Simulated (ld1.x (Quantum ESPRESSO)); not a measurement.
**Pseudopotential generation for samarium: PAW, LDA (PW92)**

Task: generate the file, and judge it by its errors in other configurations, its logarithmic derivatives, its ghosts and its cutoff.

Program: ld1.x (Quantum ESPRESSO) 7.5. Reference atom: LDA (PW92), scalar-relativistic, spherical and spin-unpolarised. All values are calculated.

## 1. Starting point

Typed settings, in words:

| Quantity | Value |
| --- | --- |
| element | samarium (Sm, Z = 62) |
| type | PAW |
| frozen core | [Kr] 4d10 |
| valence charge | 16 |
| reference configuration | 4f6 5s2 5p6 5d0 6s1.75 6p0.25 |
| partial waves | 5s (bound): rcut 1.80, rcutus 2.05 bohr; 6s (bound): rcut 1.80, rcutus 2.05 bohr; 5p (bound): rcut 2.20, rcutus 2.80 bohr; 6p (bound): rcut 2.20, rcutus 2.80 bohr; 5d (bound, empty): rcut 1.90, rcutus 2.55 bohr; 5d channel at 0.6 Ry: rcut 1.90, rcutus 2.55 bohr; 4f (bound): rcut 0.95, rcutus 1.05 bohr; 4f channel at 0.15 Ry: rcut 0.95, rcutus 1.05 bohr |
| local potential | all-electron potential smoothed inside 2.60 bohr (lloc = -1) |
| core correction | Bessel-smoothed model core inside 0.85 bohr |
| augmentation charge | PSQ, inside the norm-conserving radii |

## 2. The generation run

Contents of Sm.in:

```
 &input
   title='Sm', zed=62., rel=1, dft='PW', iswitch=3,
   config='[Xe] 4f6 5d0 6s1.75 6p0.25',
   nld=4, rlderiv=3.05, eminld=-5.0, emaxld=5.0, deld=0.02
 /
 &inputp
   pseudotype=3, lpaw=.true., tm=.true., lloc=-1, rcloc=2.60,
   nlcc=.true., new_core_ps=.true., rcore=0.85,
   which_augfun='PSQ', rmatch_augfun_nc=.true.,
   file_pseudopw='Sm.UPF', file_wfcaegen='ae.wfc', file_wfcncgen='nc.wfc', file_beta='beta', file_chi='chi', file_wfcusgen='us.wfc'
 /
8
5S  1  0   2.00   0.00  1.80  2.05  0.0
6S  2  0   1.75   0.00  1.80  2.05  0.0
5P  2  1   6.00   0.00  2.20  2.80  0.0
6P  3  1   0.25   0.00  2.20  2.80  0.0
5D  3  2   0.00   0.00  1.90  2.55  0.0
5D  3  2   0.00   0.60  1.90  2.55  0.0
4F  4  3   6.00   0.00  0.95  1.05  0.0
4F  4  3   0.00   0.15  0.95  1.05  0.0
 &test
   configts(1)='4f6 5s2 5p6 5d0 6s1.75 6p0.25'
 /
```

Run with:

```console
$ ld1.x < Sm.in > Sm.out
```

The output, Sm.out (without the banner and most projector matrices):

```text
     Program LD1 v.7.5
     --------------------------- All-electron run ----------------------------

     Sm
     scalar relativistic calculation

     atomic number is 62.00
     dft =PW   lsd =0 sic =0 latt =0  beta=0.20 tr2=1.0E-14
     Exchange-correlation= PW
                           (   1   4   0   0   0   0   0)
     mesh =1259 r(mesh) =  99.27220 a.u. xmin = -7.00 dx = 0.01250
     1 Ry =  13.60569312 eV, c = 137.03599908

     n l     nl                  e(Ry)          e(Ha)          e(eV)
     1 0     1S 1( 2.00)     -3427.6274     -1713.8137    -46635.2467
     2 0     2S 1( 2.00)      -560.2062      -280.1031     -7621.9937
     2 1     2P 1( 6.00)      -499.9483      -249.9741     -6802.1426
     3 0     3S 1( 2.00)      -122.7179       -61.3589     -1669.6619
     3 1     3P 1( 6.00)      -103.8808       -51.9404     -1413.3706
     4 0     4S 1( 2.00)       -24.3670       -12.1835      -331.5300
     4 1     4P 1( 6.00)       -18.1727        -9.0863      -247.2521
     3 2     3D 1(10.00)       -78.3209       -39.1605     -1065.6106
     5 0     5S 1( 2.00)        -3.2147        -1.6073       -43.7380
     5 1     5P 1( 6.00)        -1.7393        -0.8697       -23.6646
     4 2     4D 1(10.00)        -9.4818        -4.7409      -129.0061
     4 3     4F 1( 6.00)        -0.2206        -0.1103        -3.0014
     5 2     5D 1( 0.00)        -0.1538        -0.0769        -2.0927
     6 0     6S 1( 1.75)        -0.2882        -0.1441        -3.9208
     6 1     6P 1( 0.25)        -0.1045        -0.0523        -1.4223

     final scf error:  8.7E-15 reached in  33 iterations

     Etot =  -20839.949140 Ry,  -10419.974570 Ha, -283541.952696 eV

     Ekin =   22272.777207 Ry,   11136.388604 Ha,  303036.571675 eV
     Encl =  -50747.114850 Ry,  -25373.557425 Ha, -690449.671521 eV
     Eh   =    8090.390137 Ry,    4045.195069 Ha,  110075.365454 eV
     Exc  =    -456.001635 Ry,    -228.000817 Ha,   -6204.218305 eV

     normalization and overlap integrals

     s(1S/1S) =  1.000000  <r> =   0.0228  <r2> =    0.0007  r(max) =   0.0144
     s(2S/2S) =  1.000000  <r> =   0.0971  <r2> =    0.0111  r(max) =   0.0819
     s(2P/2P) =  1.000000  <r> =   0.0855  <r2> =    0.0089  r(max) =   0.0662
     s(3S/3S) =  1.000000  <r> =   0.2552  <r2> =    0.0744  r(max) =   0.2341
     s(3P/3P) =  1.000000  <r> =   0.2535  <r2> =    0.0745  r(max) =   0.2283
     s(4S/4S) =  1.000000  <r> =   0.5795  <r2> =    0.3791  r(max) =   0.5408
     s(4P/4P) =  1.000000  <r> =   0.6136  <r2> =    0.4284  r(max) =   0.5615
     s(3D/3D) =  1.000000  <r> =   0.2311  <r2> =    0.0628  r(max) =   0.1869
     s(5S/5S) =  1.000000  <r> =   1.4084  <r2> =    2.2346  r(max) =   1.2654
     s(5P/5P) =  1.000000  <r> =   1.6621  <r2> =    3.1475  r(max) =   1.4339
     s(4D/4D) =  1.000000  <r> =   0.6711  <r2> =    0.5229  r(max) =   0.5903
     s(4F/4F) =  1.000000  <r> =   1.0161  <r2> =    1.4564  r(max) =   0.6129
     s(5D/5D) =  1.000000  <r> =   3.2371  <r2> =   13.1027  r(max) =   2.1932
     s(6S/6S) =  1.000000  <r> =   4.2370  <r2> =   20.4166  r(max) =   3.5711
     s(6P/6P) =  1.000000  <r> =   5.9395  <r2> =   40.5274  r(max) =   4.9425

     ------------------------ End of All-electron run ------------------------

     --------------------- Generating PAW atomic setup --------------------

      Generating local potential from pseudized AE potential:
      Matching radius rcloc =   2.6000

      Local pseudo, rcloc= 2.580 Estimated cut-off energy=     3.72 Ry

      Computing core charge for nlcc:

       r > 0.86 : true rho core
      Core charge pseudized with two Bessel functions
      Integrated core pseudo-charge :  26.24
      Wfc-us  5S rcutus= 2.060  Estimated cut-off energy=    12.65 Ry
      Wfc-us  6S rcutus= 2.060  Estimated cut-off energy=    24.68 Ry
      Wfc-us  5P rcutus= 2.781  Estimated cut-off energy=    11.13 Ry
      Wfc-us  6P rcutus= 2.781  Estimated cut-off energy=    20.78 Ry
      Wfc-us  5D rcutus= 2.580  Estimated cut-off energy=    16.87 Ry
      Wfc-us  5D rcutus= 2.580  Estimated cut-off energy=    19.57 Ry
      Wfc-us  4F rcutus= 1.049  Estimated cut-off energy=   141.99 Ry
      Wfc-us  4F rcutus= 1.049  Estimated cut-off energy=   143.82 Ry

     Required augmentation: PSQ   radius:    2.800000

     Q pseudized with Bessel functions
     Expected ecutrho=     604.4708 due to l1=  3   l2=  3

     Estimated PAW energy = -589.344361 Ryd

     The PAW screened D coefficients
     2.78660     1.04514     0.00000     0.00000     0.00000     0.00000
     0.00000     0.00000
     1.04514     0.34290     0.00000     0.00000     0.00000     0.00000
     0.00000     0.00000
     0.00000     0.00000    -0.66037     0.23310     0.00000     0.00000
     0.00000     0.00000
     0.00000     0.00000     0.23310     0.01188     0.00000     0.00000
     0.00000     0.00000
     0.00000     0.00000     0.00000     0.00000    -0.07033    -0.06192
     0.00000     0.00000
     0.00000     0.00000     0.00000     0.00000    -0.06192    -0.04842
     0.00000     0.00000
     0.00000     0.00000     0.00000     0.00000     0.00000     0.00000
    -9.42957    -5.74112
     0.00000     0.00000     0.00000     0.00000     0.00000     0.00000
    -5.74112    -3.50690

     The PAW descreened D coefficients (US)
    -1.77756    -0.69141     0.00000     0.00000     0.00000     0.00000
     0.00000     0.00000
    -0.69141    -0.28930     0.00000     0.00000     0.00000     0.00000
     0.00000     0.00000
     0.00000     0.00000     0.19094    -0.36580     0.00000     0.00000
     0.00000     0.00000
     0.00000     0.00000    -0.36580   -17.21783     0.00000     0.00000
     0.00000     0.00000
     0.00000     0.00000     0.00000     0.00000    -0.03365     0.16099
     0.00000     0.00000
     0.00000     0.00000     0.00000     0.00000     0.16099    -0.07902
     0.00000     0.00000
     0.00000     0.00000     0.00000     0.00000     0.00000     0.00000
    -8.19961    -4.94448
     0.00000     0.00000     0.00000     0.00000     0.00000     0.00000
    -4.94448    -2.99227

     ------------------- End of pseudopotential generation -------------------

     [... the all-electron block is printed once more ...]


     Computing logarithmic derivative in   3.05456
     Computing logarithmic derivative in   3.05456
     Computing the partial wave expansion
     R is outside the sphere for l=    0 j= 0.00
     R is outside the sphere for l=    0 j= 0.00
     R is outside the sphere for l=    1 j= 0.00
     R is outside the sphere for l=    1 j= 0.00
     R is outside the sphere for l=    2 j= 0.00
     R is outside the sphere for l=    2 j= 0.00
     R is outside the sphere for l=    3 j= 0.00
     R is outside the sphere for l=    3 j= 0.00

     ---------------------- Testing the pseudopotential ----------------------

     Sm
     scalar relativistic calculation

     atomic number is 62.00   valence charge is 16.00
     dft = SLA  PW   NOGX NOGC   lsd =0 sic =0 latt =0  beta=0.20 tr2=1.0E-14
     mesh =1259 r(mesh) =  99.27220 xmin = -7.00 dx = 0.01250

     n l     nl             e AE (Ry)        e PS (Ry)    De AE-PS (Ry)
     4 3     4F   1( 6.00)       -0.22060       -0.22054       -0.00006
     1 0     5S   1( 2.00)       -3.21469       -3.21463       -0.00005
     2 1     5P   1( 6.00)       -1.73931       -1.73927       -0.00004
     3 2     5D   1( 0.00)       -0.15381       -0.15380       -0.00001
     2 0     6S   1( 1.75)       -0.28817       -0.28817        0.00000
     3 1     6P   1( 0.25)       -0.10453       -0.10456        0.00003

     eps = 7.9E-15  iter = 18

     Etot =  -20839.949140 Ry,  -10419.974570 Ha, -283541.952696 eV
     Etotps =  -589.344361 Ry,    -294.672181 Ha,   -8018.438522 eV

     Ekin =     317.224708 Ry,     158.612354 Ha,    4316.062032 eV
     Encl =    -599.207350 Ry,    -299.603675 Ha,   -8152.631325 eV
     Ehrt =     148.640042 Ry,      74.320021 Ha,    2022.350803 eV
     Ecxc =    -456.001762 Ry,    -228.000881 Ha,   -6204.220032 eV
     (Ecc =     -90.771481 Ry,     -45.385741 Ha,   -1235.008921 eV)

     ---------------------- End of pseudopotential test ----------------------
```

It took 2.1 s on 1 thread of Neoverse-V1, shared host. This counts the later configuration tests of the new file too.

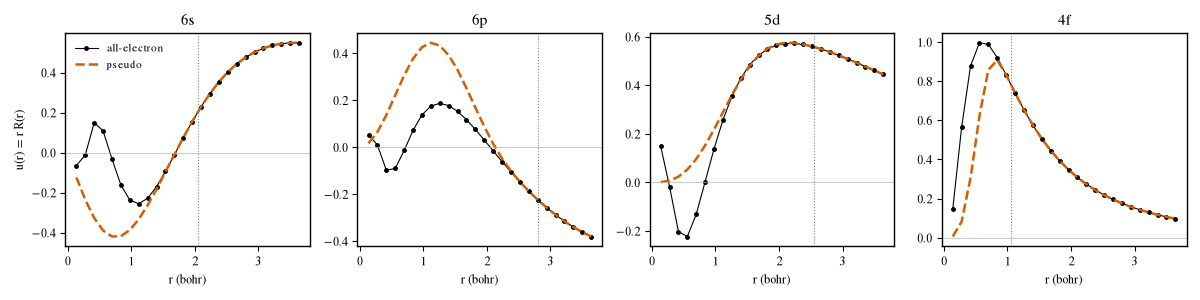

All-electron and pseudo partial waves (6s, 6p, 5d, 4f), with the matching radii dotted. The curves join 26 sampled radii, too few to resolve the innermost nodes.

## 3. Configuration tests

Contents of Sm.test.in:

```
 &input
   title='Sm', zed=62., rel=1, dft='PW', iswitch=2,
   config='[Xe] 4f6 5d0 6s1.75 6p0.25'
 /
 &test
   file_pseudo='Sm.UPF', nconf=10,
   configts(1)='4f6 5s2 5p6 5d0 6s1.75 6p0.25',
   configts(2)='4f6 5s2 5p6 5d0 6s2 6p0',
   configts(3)='4f6 5s2 5p6 5d0 6s1 6p0',
   configts(4)='4f6 5s2 5p6 5d0 6s0 6p0',
   configts(5)='4f6 5s2 5p6 5d1 6s1 6p0',
   configts(6)='4f6 5s2 5p6 5d0 6s1.5 6p0',
   configts(7)='4f5 5s2 5p6 5d1 6s2 6p0',
   configts(8)='4f6 5s2 5p6 5d0 6s1 6p1',
   configts(9)='4f6 5s2 5p6 5d0 6s1.75 6p0.25', lsdts(9)=1,
   configts(10)='4f6 5s2 5p6 5d0 6s2 6p0', lsdts(10)=1
 /
```

Run with:

```console
$ ld1.x < Sm.test.in > Sm.test.out
```

Sm.test.out, the pseudopotential blocks, each with the warnings that came before it:

```text
     ---------------------- Testing the pseudopotential ----------------------

     Sm
     scalar relativistic calculation

     atomic number is 62.00   valence charge is 16.00
     dft =SLA  PW   NOGX NOGC   lsd =0 sic =0 latt =0  beta=0.20 tr2=1.0E-14
     mesh =1259 r(mesh) =  99.27220 xmin = -7.00 dx = 0.01250

     n l     nl             e AE (Ry)        e PS (Ry)    De AE-PS (Ry)
     4 3     4F   1( 6.00)       -0.22060       -0.22054       -0.00006
     1 0     5S   1( 2.00)       -3.21469       -3.21463       -0.00005
     2 1     5P   1( 6.00)       -1.73931       -1.73927       -0.00004
     3 2     5D   1( 0.00)       -0.15381       -0.15380       -0.00001
     2 0     6S   1( 1.75)       -0.28817       -0.28817        0.00000
     3 1     6P   1( 0.25)       -0.10453       -0.10456        0.00003

     eps = 9.0E-15  iter = 15

     Etot =  -20839.949140 Ry,  -10419.974570 Ha, -283541.952695 eV
     Etotps =  -589.344361 Ry,    -294.672181 Ha,   -8018.438525 eV

     Ekin =     317.224708 Ry,     158.612354 Ha,    4316.062032 eV
     Encl =    -599.207350 Ry,    -299.603675 Ha,   -8152.631328 eV
     Ehrt =     148.640042 Ry,      74.320021 Ha,    2022.350803 eV
     Ecxc =    -456.001762 Ry,    -228.000881 Ha,   -6204.220032 eV
     (Ecc =     -90.771481 Ry,     -45.385741 Ha,   -1235.008921 eV)

     ---------------------- End of pseudopotential test ----------------------

     BEWARE! Errors in PS-KS equations
     Warning: n=3, l=1 expected 1 nodes, found 3
     ---------------------- Testing the pseudopotential ----------------------

     Sm
     scalar relativistic calculation

     atomic number is 62.00   valence charge is 16.00
     dft =SLA  PW   NOGX NOGC   lsd =0 sic =0 latt =0  beta=0.20 tr2=1.0E-14
     mesh =1259 r(mesh) =  99.27220 xmin = -7.00 dx = 0.01250

     n l     nl             e AE (Ry)        e PS (Ry)    De AE-PS (Ry)
     4 3     4F   1( 6.00)       -0.19604       -0.22219        0.02615  !
     1 0     5S   1( 2.00)       -3.18934       -3.21142        0.02208  !
     2 1     5P   1( 6.00)       -1.71424       -1.73319        0.01896  !
     3 2     5D   1( 0.00)       -0.13471       -0.14066        0.00595  !
     2 0     6S   1( 2.00)       -0.27352       -0.27366        0.00014
     3 1     6P   1( 0.00)       -0.09224       -0.09224        0.00000

     eps = 5.0E-15  iter = 20

     Etot =  -20839.994721 Ry,  -10419.997360 Ha, -283542.572858 eV
     Etotps =  -589.376192 Ry,    -294.688096 Ha,   -8018.871597 eV
     dEtot_ae =      -0.045581 Ry
     dEtot_ps =      -0.031830 Ry,   Delta E=      -0.013751 Ry

     Ekin =     314.169324 Ry,     157.084662 Ha,    4274.491417 eV
     Encl =    -596.267390 Ry,    -298.133695 Ha,   -8112.631125 eV
     Ehrt =     148.679355 Ry,      74.339678 Ha,    2022.885680 eV
     Ecxc =    -455.957481 Ry,    -227.978741 Ha,   -6203.617569 eV
     (Ecc =     -90.771481 Ry,     -45.385741 Ha,   -1235.008921 eV)

     ---------------------- End of pseudopotential test ----------------------

     ---------------------- Testing the pseudopotential ----------------------

     Sm
     scalar relativistic calculation

     atomic number is 62.00   valence charge is 16.00
     dft =SLA  PW   NOGX NOGC   lsd =0 sic =0 latt =0  beta=0.20 tr2=1.0E-14
     mesh =1259 r(mesh) =  99.27220 xmin = -7.00 dx = 0.01250

     n l     nl             e AE (Ry)        e PS (Ry)    De AE-PS (Ry)
     4 3     4F   1( 6.00)       -0.64991       -0.67976        0.02985  !
     1 0     5S   1( 2.00)       -3.64799       -3.67353        0.02554  !
     2 1     5P   1( 6.00)       -2.17118       -2.19302        0.02184  !
     3 2     5D   1( 0.00)       -0.54655       -0.55572        0.00916  !
     2 0     6S   1( 1.00)       -0.63774       -0.63908        0.00135
     3 1     6P   1( 0.00)       -0.40041       -0.40041        0.00000

     eps = 2.3E-15  iter = 17

     Etot =  -20839.543001 Ry,  -10419.771500 Ha, -283536.426893 eV
     Etotps =  -588.923638 Ry,    -294.461819 Ha,   -8012.714289 eV
     dEtot_ae =       0.406139 Ry
     dEtot_ps =       0.420724 Ry,   Delta E=      -0.014585 Ry

     Ekin =     313.825805 Ry,     156.912902 Ha,    4269.817592 eV
     Encl =    -588.697659 Ry,    -294.348830 Ha,   -8009.639692 eV
     Ehrt =     141.613397 Ry,      70.806698 Ha,    1926.748415 eV
     Ecxc =    -455.665180 Ry,    -227.832590 Ha,   -6199.640604 eV
     (Ecc =     -90.771481 Ry,     -45.385741 Ha,   -1235.008921 eV)

     ---------------------- End of pseudopotential test ----------------------
```

8 tests gave no usable energy difference (4f6 5s2 5p6 5d0 6s2 6p0; 4f6 5s2 5p6 5d0 6s0 6p0; 4f6 5s2 5p6 5d1 6s1 6p0; 4f6 5s2 5p6 5d0 6s1.5 6p0; others); the test run stopped with "negative rho".

The tests as a table, with energies relative to 4f6 5s2 5p6 5d0 6s1.75 6p0.25.

| valence configuration | charge | ΔE all-electron (eV) | error AE − PS (meV) |
| --- | --- | --- | --- |
| 4f6 5s2 5p6 5d0 6s1 6p0 | +1 | 5.526 | -198 |

## 4. Logarithmic derivatives

Taken from the files of the generation run. The phase is arctan(r·u′/u) with u = r·R, unwrapped, with energies in Ry. A pole is an energy at which the radial function vanishes at the test radius. The pseudo phase is shifted by a multiple of π to meet the all-electron one at the reference energy. Levels narrower than the energy grid can be missing from the poles. Left out: s, p, where the overlap operator is not positive , so their phases aren't trusted. The last column is the largest difference on the grid between −1 and +1 Ry.

| channel | radius (bohr) | reference (Ry) | poles AE | poles PS | window around the reference with phases within 0.05 rad (Ry) | largest difference near zero (rad) |
| --- | --- | --- | --- | --- | --- | --- |
| d | 3.06 | -0.15 | 0.61 | 0.61 | the whole range | 0.000 |
| f | 3.06 | -0.22 | -0.18, 3.23 | -0.18, 3.26 | below 4.9 | 0.000 |

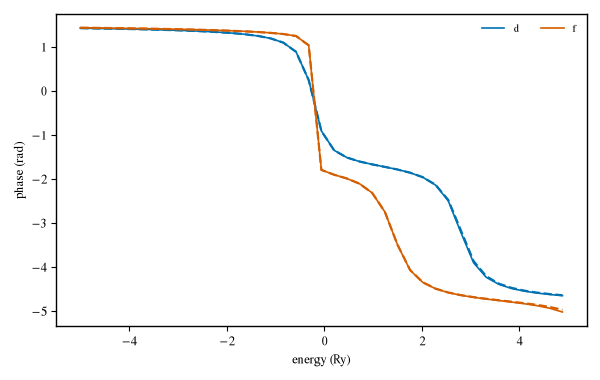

All-electron (solid) and pseudo (dashed) phases against energy.

## 5. Plane-wave convergence, by spherical Bessel functions

A separate test, outside the generator: the pseudo-atom's Hamiltonian at the reference potential is diagonalised in spherical Bessel functions j_l(qr) that vanish at 20 bohr, with q² up to the cutoff.

No cutoffs are read. The overlap operator is not positive in s, p (lowest eigenvalue -17.509), so the test is not defined there. The ghost test is not conclusive.

## 6. What came out

```
                                                quantity                                                     value
                                                 cutoffs                                            not determined
                                            bound ghosts                                            not determined
                            largest test error (AE − PS)  -198 meV, for 4f6 5s2 5p6 5d0 6s1 6p0 (8 tests unsolved)
largest phase difference near zero energy, channels read                                                 0.000 rad
         lowest eigenvalue of the overlap (Bessel basis)                                               -17.509 (p)
               density cutoff estimated by the generator                                                    604 Ry
```

The overlap operator is not positive definite in s, p, so a plane-wave run would break down once the basis is large enough. The worst unpolarised test, 4f6 5s2 5p6 5d0 6s1 6p0, is off by 198 meV on 5.5 eV; by total energies transferability rates as poor. The test run broke off, so later configurations gave nothing; the verdict rests on few tests. No cutoffs are read. Ghosts could not be judged. Near zero energy the phases of the channels with partial waves that could be evaluated agree within 0.001 rad.
